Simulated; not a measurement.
# Single-point calculation, with input and output: C2H2Ge

C2H2Ge, computed with CCSD(T)/def2-TZVP, RHF.

The geometry was optimised with B3LYP/def2-SVP.

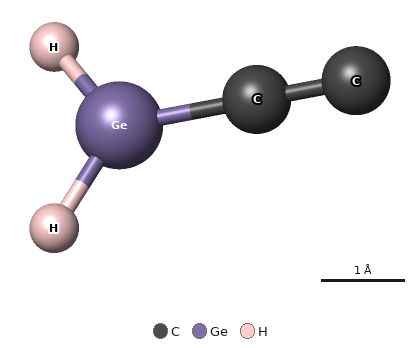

The input geometry (ball-and-stick view, seen at a tilt). Sticks mark near contacts.

Input file
```yaml
crystal:
  periodic: [false, false, false]
  atoms:
    - {symbol: C, position_ang: [1.071360, -1.976337, 1.310548]}
    - {symbol: C, position_ang: [0.576359, -1.094541, 0.527618]}
    - {symbol: Ge, position_ang: [-0.108406, 0.125688, -0.554200]}
    - {symbol: H, position_ang: [-1.588278, 0.147251, -0.960159]}
    - {symbol: H, position_ang: [0.724164, 1.257539, -1.171506]}
basis:
  gaussian:
    orbitals: def2-TZVP
scf:
  omitted_lower_state_checks: [cluster_reference, increment]
correlation:
  method: ccsd_t
  frozen_orbitals: {C: 1, Ge: 9, H: 0}
```

Run on 1 thread of Intel Xeon (Granite Rapids), 32 GiB of memory available, shared host.

Launched with:
```bash
dft run molecule.yaml --threads 1 --pin off --max-ram 3480MiB --events-out events.jsonl --progress --plain --runs-dir runs
```

Output
```
Functional definition: HF
  name "HF"
  exchange = exact_x
  correlation = 0
these checks for a lower state are left out or cut short: cluster_reference, increment
819 factors; integrals over basis functions are off by at most 8.9e-4 eV
mean field evaluation 1: about -58557.8960 eV, gradient 3.4e1 eV
mean field evaluation 2: about -58558.0576 eV, gradient 3.4e1 eV
mean field evaluation 4: about -58561.9160 eV, gradient 4.2e0 eV
mean field evaluation 8: about -58562.0168 eV, gradient 5.4e-1 eV
mean field evaluation 16: about -58562.0217 eV, gradient 2.8e-6 eV
mean field -58562.02169408 eV, -2152.1146024934 hartree, gradient 2.9e-6 eV, S^2 0.000000; 1 other end points of the search recorded, 0 dependent functions left out; unrestricted orbitals would lower it
11 core orbitals not correlated: weight in the atoms' cores, before any rotation towards them, 1.000 or more for the frozen orbitals, at most 0.000 for the correlated occupied ones
reference -58562.02169408 eV, -2152.1146024934 hartree; 12, 12 occupied and 99, 99 virtual orbitals, 819 factors
second order -14.21627125 eV of doubles, -0.00000000 eV of singles
cycle   1  -13.93206720 eV  change    2.8e-1 eV  update   1.2e-1
cycle   2  -14.49566698 eV  change   -5.6e-1 eV  update   4.1e-2
cycle   3  -14.62035568 eV  change   -1.2e-1 eV  update   2.0e-2
cycle   4  -14.60914656 eV  change    1.1e-2 eV  update   6.0e-3
cycle   5  -14.60908620 eV  change    6.0e-5 eV  update   2.9e-3
cycle   6  -14.61038972 eV  change   -1.3e-3 eV  update   1.2e-3
cycle   7  -14.61012507 eV  change    2.6e-4 eV  update   5.1e-4
cycle   8  -14.61026202 eV  change   -1.4e-4 eV  update   2.2e-4
cycle   9  -14.61032866 eV  change   -6.7e-5 eV  update   8.7e-5
cycle  10  -14.61029908 eV  change    3.0e-5 eV  update   4.2e-5
cycle  11  -14.61030714 eV  change   -8.1e-6 eV  update   2.3e-5
perturbative correction -0.82965687 eV, -0.0304893277 hartree
Total energy: -58577.46165809 eV, -2152.6820107052 hartree
Checks for a lower state left out: cluster_reference, increment
```

Key numbers

```tsv
quantity	value
outcome	converged
total energy	−2152.682011 hartree
SCF energy	−2152.114602 hartree
MP2 energy	−2152.637041 hartree
CCSD energy	−2152.651521 hartree
correlation energy	−0.567408 hartree
(T) correction	−0.030489 hartree
basis functions	122
T1 diagnostic	0.017
SCF solution under orbital rotations	stable within restricted orbitals
wall time	8.1 s
peak memory	0.6 GiB
```
